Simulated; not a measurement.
# C2H6BClO2: relaxing the atoms and harmonic vibrations

The task, for C2H6BClO2: 3 runs in a chain (relaxing the atoms and harmonic vibrations).

Method: DFT PBE+D3(BJ), Gaussian basis def2-SVP, and further levels as typed in the inputs.

## (1) The system as given

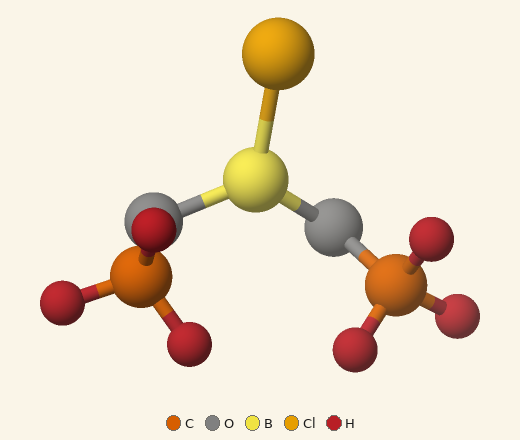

The starting structure, seen from a chosen angle (carbon orange, oxygen grey, boron yellow, chlorine amber, hydrogen red).

As a file:

```xyz
12

C    -1.8337   -0.2467   -0.0389
O    -1.1143   -0.3630    1.1653
B     0.1547    0.3761    1.0406
Cl    0.2242    2.1462    1.5587
O     1.4110   -0.3511    0.7857
C     1.7434   -0.2298   -0.5767
H    -2.0410    0.8173   -0.3006
H    -2.8163   -0.7447    0.0930
H    -1.3167   -0.7662   -0.8755
H     2.7259   -0.7185   -0.7402
H     1.8548    0.8357   -0.8863
H     1.0081   -0.7552   -1.2251
```

## (2) Relaxing the atoms: C2H6BClO2

The input, input.yaml:

```yaml
relax:
  f_tol: 0.01
  max_steps: 200
crystal:
  periodic: [false, false, false]
  atoms:
    - { symbol: C, position_ang: [-1.833741, -0.246699, -0.038892] }
    - { symbol: O, position_ang: [-1.114316, -0.363027, 1.165349] }
    - { symbol: B, position_ang: [0.154668, 0.376115, 1.040612] }
    - { symbol: Cl, position_ang: [0.224201, 2.1462, 1.558716] }
    - { symbol: O, position_ang: [1.411004, -0.351103, 0.785698] }
    - { symbol: C, position_ang: [1.743448, -0.229811, -0.576679] }
    - { symbol: H, position_ang: [-2.04102, 0.817264, -0.300622] }
    - { symbol: H, position_ang: [-2.816264, -0.744712, 0.092957] }
    - { symbol: H, position_ang: [-1.316746, -0.766156, -0.875539] }
    - { symbol: H, position_ang: [2.725864, -0.718544, -0.740234] }
    - { symbol: H, position_ang: [1.854772, 0.835657, -0.88631] }
    - { symbol: H, position_ang: [1.008131, -0.755184, -1.225055] }
basis:
  gaussian: { orbitals: def2-SVP }
hamiltonian:
  xc: pbe
  dispersion: d3bj
```

Launch:

```
dft run input.yaml --threads 2 --pin off --max-ram 6144MiB --backend cpu --events-out ev --progress --plain --runs-dir out
```

The program printed:

```text
Warning: RAYON_NUM_THREADS=2 ignored (pool sized by the plan → 2); use --threads N
The last accepted step is kept in <dir> (removed where the run ends without a failure and the disk answers)
Engine: dft, x86_64-unknown-linux-gnu
Functional definition: PBE
  parameter kappa = 0.804
  parameter beta = 0.06672455060314922
  exchange = pbe_x(kappa = kappa, mu = beta*pi^2/3)
  correlation = pbe_c(beta = beta)
1299 factors; their error is unknown
mean field evaluation 1: about -19434.6245 eV, gradient 6.6e1 eV
mean field evaluation 2: about -19403.1756 eV, gradient 1.4e2 eV
mean field evaluation 4: about -19444.1726 eV, gradient 7.8e0 eV
mean field evaluation 8: about -19444.2992 eV, gradient 1.2e-1 eV
mean field evaluation 16: about -19444.2462 eV, gradient 8.4e-5 eV
mean field -19444.24615244 eV, -714.5628663187 hartree, gradient 1.1e-5 eV, S^2 0.000000; 0 other end points of the search recorded, 0 dependent functions left out
the calculation of the forces begins
reference -19444.24618697 eV, -714.5628675876 hartree; 28, 28 occupied and 90, 90 virtual orbitals, 1299 factors
relax step   1: F+E_penalty+E_count = -19444.48661074 eV  Δ(F+E_penalty+E_count) = +0.000e0 eV  max|allowed force component| = 3.175e0 eV/Å  Δτ_max = 0.0000 Å  (30 SCF iters, accepted)
these checks for a lower state are left out or cut short: starts, cluster_reference, orbital_swaps, neighbouring_geometries, increment
1299 factors; their error is unknown
mean field -19444.61657248 eV, -714.5764790043 hartree, gradient 1.4e-5 eV, S^2 0.000000; 0 other end points of the search recorded, 0 dependent functions left out
the calculation of the forces begins
reference -19444.61660711 eV, -714.5764802769 hartree; 28, 28 occupied and 90, 90 virtual orbitals, 1299 factors
relax step   2: F+E_penalty+E_count = -19444.86192320 eV  Δ(F+E_penalty+E_count) = -3.753e-1 eV  max|allowed force component| = 1.904e0 eV/Å  Δτ_max = 0.1918 Å  (34 SCF iters, accepted)
these checks for a lower state are left out or cut short: starts, cluster_reference, orbital_swaps, neighbouring_geometries, increment
1299 factors; their error is unknown
mean field evaluation 32: about -19444.8240 eV, gradient 4.9e-4 eV
mean field -19444.82400687 eV, -714.5841020773 hartree, gradient 2.1e-5 eV, S^2 0.000000; 0 other end points of the search recorded, 0 dependent functions left out
the calculation of the forces begins
reference -19444.82404180 eV, -714.5841033612 hartree; 28, 28 occupied and 90, 90 virtual orbitals, 1299 factors
relax step   3: F+E_penalty+E_count = -19445.06618623 eV  Δ(F+E_penalty+E_count) = -2.043e-1 eV  max|allowed force component| = 6.591e-1 eV/Å  Δτ_max = 0.1603 Å  (28 SCF iters, accepted)
[... from here on, the SCF cycles and remarks between the steps are left out ...]
relax step   4: F+E_penalty+E_count = -19445.16800114 eV  Δ(F+E_penalty+E_count) = -1.018e-1 eV  max|allowed force component| = 8.517e-1 eV/Å  Δτ_max = 0.1982 Å  (34 SCF iters, accepted)
relax step   5: F+E_penalty+E_count = -19445.27309366 eV  Δ(F+E_penalty+E_count) = -1.051e-1 eV  max|allowed force component| = 9.507e-1 eV/Å  Δτ_max = 0.1989 Å  (29 SCF iters, accepted)
relax step   6: F+E_penalty+E_count = -19445.40134492 eV  Δ(F+E_penalty+E_count) = -1.283e-1 eV  max|allowed force component| = 7.607e-1 eV/Å  Δτ_max = 0.1942 Å  (27 SCF iters, accepted)
relax step   7: F+E_penalty+E_count = -19445.52950573 eV  Δ(F+E_penalty+E_count) = -1.282e-1 eV  max|allowed force component| = 6.313e-1 eV/Å  Δτ_max = 0.1949 Å  (28 SCF iters, accepted)
relax step   8: F+E_penalty+E_count = -19445.65735015 eV  Δ(F+E_penalty+E_count) = -1.278e-1 eV  max|allowed force component| = 4.427e-1 eV/Å  Δτ_max = 0.1999 Å  (27 SCF iters, accepted)
relax step   9: F+E_penalty+E_count = -19445.77023044 eV  Δ(F+E_penalty+E_count) = -1.129e-1 eV  max|allowed force component| = 3.088e-1 eV/Å  Δτ_max = 0.2000 Å  (29 SCF iters, accepted)
relax step  10: F+E_penalty+E_count = -19445.83958709 eV  Δ(F+E_penalty+E_count) = -6.936e-2 eV  max|allowed force component| = 2.985e-1 eV/Å  Δτ_max = 0.1980 Å  (28 SCF iters, accepted)
relax step  11: F+E_penalty+E_count = -19445.84619624 eV  Δ(F+E_penalty+E_count) = -6.609e-3 eV  max|allowed force component| = 6.890e-1 eV/Å  Δτ_max = 0.1909 Å  (28 SCF iters, accepted)
relax step  12: F+E_penalty+E_count = -19445.89486660 eV  Δ(F+E_penalty+E_count) = -4.867e-2 eV  max|allowed force component| = 6.021e-2 eV/Å  Δτ_max = 0.1338 Å  (28 SCF iters, accepted)
relax step  13: F+E_penalty+E_count = -19445.89608654 eV  Δ(F+E_penalty+E_count) = -1.220e-3 eV  max|allowed force component| = 1.030e-1 eV/Å  Δτ_max = 0.0283 Å  (27 SCF iters, accepted)
relax step  14: F+E_penalty+E_count = -19445.89746930 eV  Δ(F+E_penalty+E_count) = -1.383e-3 eV  max|allowed force component| = 1.265e-1 eV/Å  Δτ_max = 0.0518 Å  (29 SCF iters, accepted)
relax step  15: F+E_penalty+E_count = -19445.89869636 eV  Δ(F+E_penalty+E_count) = -1.227e-3 eV  max|allowed force component| = 5.498e-2 eV/Å  Δτ_max = 0.0350 Å  (28 SCF iters, accepted)
relax step  16: F+E_penalty+E_count = -19445.89831249 eV  Δ(F+E_penalty+E_count) = +3.839e-4 eV  max|allowed force component| = 1.495e-1 eV/Å  Δτ_max = 0.0513 Å  (28 SCF iters, rejected (line search))
relax step  17: F+E_penalty+E_count = -19445.89977880 eV  Δ(F+E_penalty+E_count) = -1.082e-3 eV  max|allowed force component| = 4.278e-2 eV/Å  Δτ_max = 0.0248 Å  (27 SCF iters, accepted)
relax step  18: F+E_penalty+E_count = -19445.89870221 eV  Δ(F+E_penalty+E_count) = +1.077e-3 eV  max|allowed force component| = 1.420e-1 eV/Å  Δτ_max = 0.0559 Å  (27 SCF iters, rejected (line search))
relax step  19: F+E_penalty+E_count = -19445.90019956 eV  Δ(F+E_penalty+E_count) = -4.208e-4 eV  max|allowed force component| = 2.685e-2 eV/Å  Δτ_max = 0.0273 Å  (28 SCF iters, accepted)
relax step  20: F+E_penalty+E_count = -19445.90072253 eV  Δ(F+E_penalty+E_count) = -5.230e-4 eV  max|allowed force component| = 3.229e-2 eV/Å  Δτ_max = 0.0488 Å  (28 SCF iters, accepted)
relax step  21: F+E_penalty+E_count = -19445.90070120 eV  Δ(F+E_penalty+E_count) = +2.133e-5 eV  max|allowed force component| = 1.028e-1 eV/Å  Δτ_max = 0.0724 Å  (27 SCF iters, rejected (line search))
relax step  22: F+E_penalty+E_count = -19445.90100567 eV  Δ(F+E_penalty+E_count) = -2.831e-4 eV  max|allowed force component| = 4.808e-2 eV/Å  Δτ_max = 0.0353 Å  (28 SCF iters, accepted)
relax step  23: F+E_penalty+E_count = -19445.90125034 eV  Δ(F+E_penalty+E_count) = -2.447e-4 eV  max|allowed force component| = 5.551e-2 eV/Å  Δτ_max = 0.0365 Å  (28 SCF iters, accepted)
relax step  24: F+E_penalty+E_count = -19445.90109692 eV  Δ(F+E_penalty+E_count) = +1.534e-4 eV  max|allowed force component| = 8.747e-2 eV/Å  Δτ_max = 0.0549 Å  (28 SCF iters, rejected (line search))
relax step  25: F+E_penalty+E_count = -19445.90145298 eV  Δ(F+E_penalty+E_count) = -2.026e-4 eV  max|allowed force component| = 4.254e-2 eV/Å  Δτ_max = 0.0268 Å  (27 SCF iters, accepted)
relax step  26: F+E_penalty+E_count = -19445.90170189 eV  Δ(F+E_penalty+E_count) = -2.489e-4 eV  max|allowed force component| = 2.654e-2 eV/Å  Δτ_max = 0.0271 Å  (28 SCF iters, accepted)
relax step  27: F+E_penalty+E_count = -19445.90184161 eV  Δ(F+E_penalty+E_count) = -1.397e-4 eV  max|allowed force component| = 2.233e-2 eV/Å  Δτ_max = 0.0412 Å  (28 SCF iters, accepted)
relax step  28: F+E_penalty+E_count = -19445.90188076 eV  Δ(F+E_penalty+E_count) = -3.916e-5 eV  max|allowed force component| = 2.192e-2 eV/Å  Δτ_max = 0.0262 Å  (28 SCF iters, accepted)
relax step  29: F+E_penalty+E_count = -19445.90190242 eV  Δ(F+E_penalty+E_count) = -2.166e-5 eV  max|allowed force component| = 1.522e-2 eV/Å  Δτ_max = 0.0027 Å  (22 SCF iters, accepted)
these checks for a lower state are left out or cut short: starts, cluster_reference, orbital_swaps, neighbouring_geometries, increment
1299 factors; their error is unknown
mean field -19445.66920797 eV, -714.6151626449 hartree, gradient 1.7e-5 eV, S^2 0.000000; 0 other end points of the search recorded, 0 dependent functions left out
the calculation of the forces begins
reference -19445.66924392 eV, -714.6151639660 hartree; 28, 28 occupied and 90, 90 virtual orbitals, 1299 factors
relax step  30: F+E_penalty+E_count = -19445.90192073 eV  Δ(F+E_penalty+E_count) = -1.830e-5 eV  max|allowed force component| = 7.004e-3 eV/Å  Δτ_max = 0.0042 Å  (22 SCF iters, accepted)
1299 factors; their error is unknown
mean field evaluation 224: about -19445.7227 eV, gradient 1.6e-1 eV
mean field -19445.66920797 eV, -714.6151626449 hartree, gradient 1.8e-5 eV, S^2 0.000000; 1 other end points of the search recorded, 0 dependent functions left out
the calculation of the forces begins
reference -19445.66924392 eV, -714.6151639660 hartree; 28, 28 occupied and 90, 90 virtual orbitals, 1299 factors
Total energy: -19445.90195668 eV, -714.6237160021 hartree
Atom 0 at    -2.440440    -0.164316     0.349792 Å, force    -0.000722    -0.003481    -0.000157 eV/Å
Atom 1 at    -1.153231    -0.692631     0.096505 Å, force    -0.000110     0.005521     0.000449 eV/Å
Atom 2 at     0.000162     0.013249     0.001489 Å, force    -0.000095    -0.007004    -0.000720 eV/Å
Atom 3 at     0.021409     1.807401     0.199157 Å, force     0.000009    -0.000882     0.000005 eV/Å
Atom 4 at     1.136973    -0.681822    -0.247806 Å, force     0.000264     0.005567     0.000404 eV/Å
Atom 5 at     2.436824    -0.141290    -0.383450 Å, force     0.000624    -0.003504    -0.000371 eV/Å
Atom 6 at    -2.423648     0.938233     0.474816 Å, force    -0.000247     0.000552    -0.000018 eV/Å
Atom 7 at    -2.849733    -0.626297     1.272335 Å, force     0.001131     0.000973    -0.002461 eV/Å
Atom 8 at    -3.113849    -0.421823    -0.494198 Å, force     0.002059     0.000383     0.002233 eV/Å
Atom 9 at     3.103515    -0.598171     0.377350 Å, force    -0.001827     0.000972    -0.002038 eV/Å
Atom 10 at     2.447348     0.961233    -0.257511 Å, force     0.000231     0.000523    -0.000094 eV/Å
Atom 11 at     2.834670    -0.393766    -1.388479 Å, force    -0.001317     0.000379     0.002769 eV/Å
Dipole moment:     0.000955     0.081964     0.008914 e Å
```

Wall time 37 s (2 threads of INTEL XEON PLATINUM 8581C at 2.30GHz (Emerald Rapids), shared host); peak memory 0.18 GiB.

Relaxation path:

```
step  E - E(step 1) (eV)  largest force component (eV/Å)
   1              0.0000                          3.1748
   2             -0.3753                          1.9037
   3             -0.5796                          0.6591
   4             -0.6814                          0.8517
   5             -0.7865                          0.9507
   6             -0.9147                          0.7607
   7             -1.0429                          0.6313
   8             -1.1707                          0.4427
   9             -1.2836                          0.3088
  10             -1.3530                          0.2985
  11             -1.3596                          0.6890
  12             -1.4083                          0.0602
  13             -1.4095                          0.1030
  14             -1.4109                          0.1265
  15             -1.4121                          0.0550
  16             -1.4117                          0.1495
  17             -1.4132                          0.0428
  18             -1.4121                          0.1420
  19             -1.4136                          0.0268
  20             -1.4141                          0.0323
  21             -1.4141                          0.1028
  22             -1.4144                          0.0481
  23             -1.4146                          0.0555
  24             -1.4145                          0.0875
  25             -1.4148                          0.0425
  26             -1.4151                          0.0265
  27             -1.4152                          0.0223
  28             -1.4153                          0.0219
  29             -1.4153                          0.0152
  30             -1.4153                          0.0070
```

Step 1 is the start. Steps 16, 18, 21, 24 were tried and not accepted.

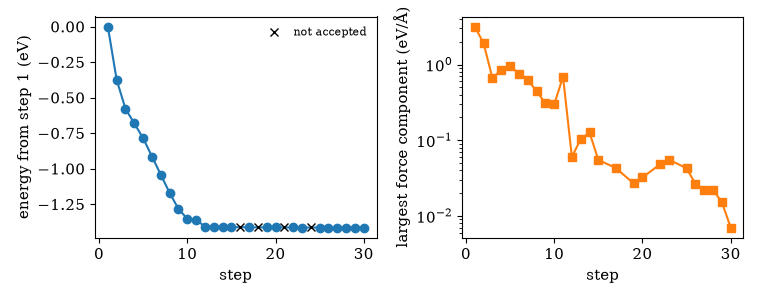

Energy and largest force along the relaxation.

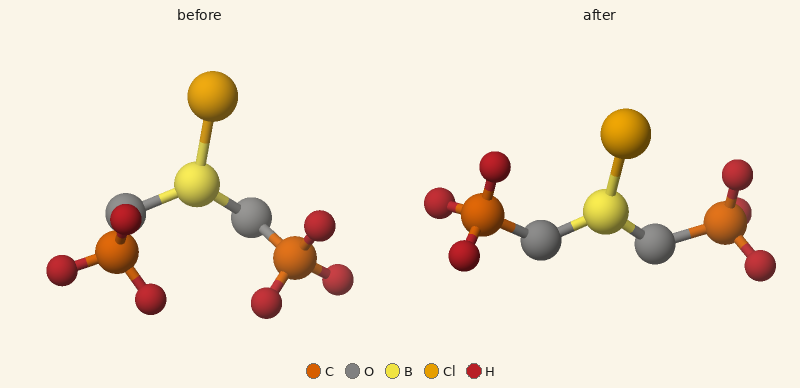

Before and after, at one scale.

Before: Bond lengths: C1–O2 1.408 Å, O2–B3 1.474 Å, B3–Cl4 1.846 Å, B3–O5 1.474 Å, O5–C6 1.408 Å, C1–H7 1.115 Å, C1–H8 1.109 Å, C1–H9 1.112 Å, C6–H10 1.109 Å, C6–H11 1.115 Å, C6–H12 1.112 Å. Angles (14 of 17 angles, heavy atoms first): C1–O2–B3 109.0°, O2–B3–Cl4 119.3°, O2–B3–O5 120.1°, Cl4–B3–O5 119.3°, B3–O5–C6 109.0°, O2–C1–H7 112.0°, O2–C1–H8 108.3°, O2–C1–H9 111.6°, O5–C6–H10 108.3°, O5–C6–H11 112.0°, O5–C6–H12 111.6°, H7–C1–H8 107.0°, H7–C1–H9 110.8°, H8–C1–H9 106.9°.

After: Bond lengths: C1–O2 1.414 Å, O2–B3 1.356 Å, B3–Cl4 1.805 Å, B3–O5 1.356 Å, O5–C6 1.414 Å, C1–H7 1.110 Å, C1–H8 1.110 Å, C1–H9 1.110 Å, C6–H10 1.110 Å, C6–H11 1.110 Å, C6–H12 1.110 Å. Angles (14 of 17 angles, heavy atoms first): C1–O2–B3 126.3°, O2–B3–Cl4 121.3°, O2–B3–O5 117.3°, Cl4–B3–O5 121.3°, B3–O5–C6 126.3°, O2–C1–H7 112.2°, O2–C1–H8 109.2°, O2–C1–H9 109.2°, O5–C6–H10 109.2°, O5–C6–H11 112.2°, O5–C6–H12 109.2°, H7–C1–H8 109.0°, H7–C1–H9 109.0°, H8–C1–H9 108.2°.

## (3) Relaxing the atoms: B3LYP+D3(BJ), Gaussian basis def2-TZVP

It takes the final geometry of step 2.

The input, input.yaml:

```yaml
relax:
  f_tol: 0.001
  max_steps: 200
crystal:
  periodic: [false, false, false]
  atoms:
    - { symbol: C, position_ang: [-2.44043973, -0.16431578, 0.34979187] }
    - { symbol: O, position_ang: [-1.15323127, -0.69263127, 0.09650487] }
    - { symbol: B, position_ang: [0.00016213, 0.01324876, 0.001489] }
    - { symbol: Cl, position_ang: [0.02140919, 1.80740141, 0.19915652] }
    - { symbol: O, position_ang: [1.13697304, -0.68182213, -0.2478058] }
    - { symbol: C, position_ang: [2.43682361, -0.14129041, -0.38344972] }
    - { symbol: H, position_ang: [-2.42364776, 0.93823324, 0.47481607] }
    - { symbol: H, position_ang: [-2.84973256, -0.62629661, 1.27233497] }
    - { symbol: H, position_ang: [-3.11384885, -0.42182327, -0.49419755] }
    - { symbol: H, position_ang: [3.1035152, -0.59817134, 0.37735027] }
    - { symbol: H, position_ang: [2.44734752, 0.96123291, -0.25751054] }
    - { symbol: H, position_ang: [2.83467049, -0.39376552, -1.38847895] }
basis:
  gaussian: { orbitals: def2-TZVP }
hamiltonian:
  xc: { name: B3LYP }
  dispersion: d3bj
```

Launch:

```
dft run input.yaml --threads 2 --pin off --max-ram 6144MiB --backend cpu --events-out ev --progress --plain --runs-dir out
```

The program printed (excerpt; [...] marks lines left out):

```text
Warning: RAYON_NUM_THREADS=2 ignored (pool sized by the plan → 2); use --threads N
[...]
Functional definition: B3LYP
[...]
1358 factors; their error is unknown
[...]
mean field -19472.14146442 eV, -715.5880001257 hartree, gradient 8.1e-6 eV, S^2 0.000000; 0 other end points of the search recorded, 0 dependent functions left out
[...]
reference -19472.14176477 eV, -715.5880111635 hartree; 28, 28 occupied and 200, 200 virtual orbitals, 1358 factors
relax step   1: F+E_penalty+E_count = -19472.54313991 eV  Δ(F+E_penalty+E_count) = +0.000e0 eV  max|allowed force component| = 7.529e-1 eV/Å  Δτ_max = 0.0000 Å  (29 SCF iters, accepted)
[...]
relax step   3: F+E_penalty+E_count = -19472.58720104 eV  Δ(F+E_penalty+E_count) = -5.086e-3 eV  max|allowed force component| = 6.334e-2 eV/Å  Δτ_max = 0.0074 Å  (31 SCF iters, accepted)
[...]
Atom 2 at     0.000276     0.022014     0.002524 Å, force    -0.000030    -0.000924    -0.000217 eV/Å
Atom 3 at     0.021469     1.814212     0.199777 Å, force    -0.000001     0.000206    -0.000000 eV/Å
Atom 4 at     1.130165    -0.666525    -0.244927 Å, force     0.000235     0.000610     0.000205 eV/Å
Atom 5 at     2.440894    -0.139147    -0.383828 Å, force    -0.000320    -0.000341    -0.000074 eV/Å
Atom 6 at    -2.434326     0.920209     0.474423 Å, force    -0.000023     0.000055     0.000048 eV/Å
Atom 7 at    -2.829966    -0.628601     1.257563 Å, force    -0.000030    -0.000019    -0.000017 eV/Å
Atom 8 at    -3.090603    -0.426580    -0.486822 Å, force    -0.000052     0.000052    -0.000024 eV/Å
Atom 9 at     3.080299    -0.600671     0.369044 Å, force     0.000024    -0.000018    -0.000024 eV/Å
Atom 10 at     2.457605     0.943308    -0.261062 Å, force     0.000036     0.000056     0.000039 eV/Å
Atom 11 at     2.814668    -0.398735    -1.374597 Å, force     0.000043     0.000052    -0.000038 eV/Å
Dipole moment:     0.000739     0.063359     0.006903 e Å
```

It took 39 s on 2 threads of INTEL XEON PLATINUM 8581C at 2.30GHz (Emerald Rapids), shared host; peak memory 0.68 GiB.

Relaxation path:

| step | energy from step 1 (eV) | largest force component (eV/Å) |
| --- | --- | --- |
| 1 | 0.0000 | 0.7529 |
| 2 | -0.0390 | 0.3397 |
| 3 | -0.0441 | 0.0633 |
| 4 | -0.0442 | 0.0364 |
| 5 | -0.0443 | 0.0165 |
| 6 | -0.0443 | 0.0151 |
| 7 | -0.0443 | 0.0049 |
| 8 | -0.0443 | 0.0017 |
| 9 | -0.0443 | 0.0009 |

Step 1 is the start. Step 6 was tried and not accepted.

Before: Bond lengths: C1–O2 1.414 Å, O2–B3 1.356 Å, B3–Cl4 1.805 Å, B3–O5 1.356 Å, O5–C6 1.414 Å, C1–H7 1.110 Å, C1–H8 1.110 Å, C1–H9 1.110 Å, C6–H10 1.110 Å, C6–H11 1.110 Å, C6–H12 1.110 Å. Angles (14 of 17 angles, heavy atoms first): C1–O2–B3 126.3°, O2–B3–Cl4 121.3°, O2–B3–O5 117.3°, Cl4–B3–O5 121.3°, B3–O5–C6 126.3°, O2–C1–H7 112.2°, O2–C1–H8 109.2°, O2–C1–H9 109.2°, O5–C6–H10 109.2°, O5–C6–H11 112.2°, O5–C6–H12 109.2°, H7–C1–H8 109.0°, H7–C1–H9 109.0°, H8–C1–H9 108.2°.

After: Bond lengths: C1–O2 1.420 Å, O2–B3 1.346 Å, B3–Cl4 1.803 Å, B3–O5 1.346 Å, O5–C6 1.420 Å, C1–H7 1.090 Å, C1–H8 1.090 Å, C1–H9 1.090 Å, C6–H10 1.090 Å, C6–H11 1.090 Å, C6–H12 1.090 Å. Angles (14 of 17 angles, heavy atoms first): C1–O2–B3 127.1°, O2–B3–Cl4 121.2°, O2–B3–O5 117.5°, Cl4–B3–O5 121.2°, B3–O5–C6 127.1°, O2–C1–H7 111.9°, O2–C1–H8 108.5°, O2–C1–H9 108.5°, O5–C6–H10 108.5°, O5–C6–H11 111.9°, O5–C6–H12 108.5°, H7–C1–H8 109.5°, H7–C1–H9 109.5°, H8–C1–H9 109.0°.

[end of part 1 of 2]
